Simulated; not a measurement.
## Single-point calculation, with input and output: TiO2

- system: TiO2 (P4₂/mnm, 6 atoms in the cell)
- method: DFT, PBE, plane waves, norm-conserving potentials

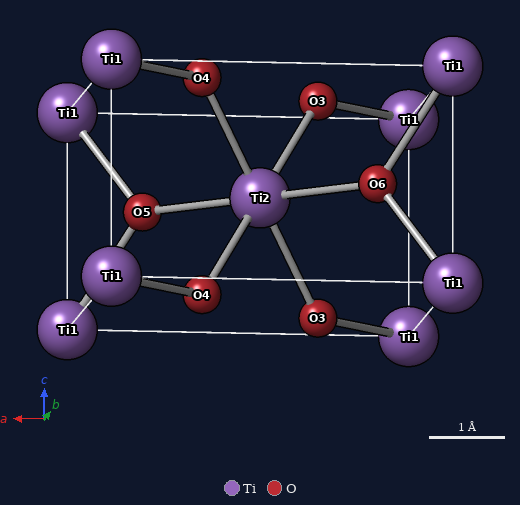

Figure 1. The input geometry (ball-and-stick view of the cell of the calculation, seen at an oblique angle; atoms are numbered from 1 in the order of the input). An atom can appear more than once, as a periodic image.

### Input file
```yaml
crystal:
  lattices:
    - [4.6431673623, 0.0, 0.0]
    - [0.0, 4.6431673623, 0.0]
    - [0.0, 0.0, 2.9639910303]
  atoms:
    - { symbol: Ti, position: [0.0, 0.0, 0.0] }
    - { symbol: Ti, position: [0.5, 0.5, 0.5] }
    - { symbol: O, position: [0.3051261056, 0.3051261056, 0.0] }
    - { symbol: O, position: [0.6948738944, 0.6948738944, 0.0] }
    - { symbol: O, position: [0.8051261056, 0.1948738944, 0.5] }
    - { symbol: O, position: [0.1948738944, 0.8051261056, 0.5] }
kpoints:
  mp_grid: { grid: [8, 8, 11] }
scf:
  occupations: { method: fermi_dirac, width: 0.08 }
  max_iter: 60
hamiltonian:
  xc: pbe
  pseudopotentials: { kind: nc }
output:
  forces: true
  stress: true
  eigenvalues: true
```

Command:
```bash
dft run input.yaml --threads 2 --pin off --max-ram 5120MiB --backend cpu --events-out ev --progress --plain --runs-dir out
```

### Output
```
Error: YAML parse error: error: line 2 column 3: unknown field `lattices`, expected one of checkpoint, saddle_side, structure_sha256, lattice, periodic, space_group, setting, atoms, reduce_to_primitive, conventional_axes, supercell, defects, symmetry, host
 --> <input>:2:3
  |
1 | crystal:
2 |   lattices:
  |   ^ unknown field `lattices`, expected one of checkpoint, saddle_side, structure_sha256, lattice, periodic, space_group, setting, atoms, reduce_to_primitive, conventional_axes, supercell, defects, symmetry, host
3 |     - [4.6431673623, 0.0, 0.0]
4 |     - [0.0, 4.6431673623, 0.0]
  |
```

### Outcome

```tsv
quantity	value
outcome	refused by the program
space group (tolerance 0.01 Å)	P4₂/mnm (136)
hardware	2 threads of Intel Xeon @ 2.50GHz (Skylake/Cascade Lake), 189 GiB of memory available, shared host
```

### What went wrong

The input was spoiled on purpose: a misspelt key (`crystal.lattice`). The program refused the input: “YAML parse error: error: line 2 column 3: unknown field `lattices`, expected one of checkpoint, saddle_side, structure_sha256, lattice, periodic, space_group, setting, atoms, reduce_to_primitive, conventional_axes, supercell, defects, symmetry, host --> <input>:2:3 | 1 | crystal: 2 | lattices: | ^ unknown field …”

Run time: the run behind this (6 atoms in its input) lasted 0.05 s of wall time on 2 threads of Intel Xeon at 2.5 GHz (Skylake/Cascade Lake). The machine was shared, so the time is rough. The program was a development build.
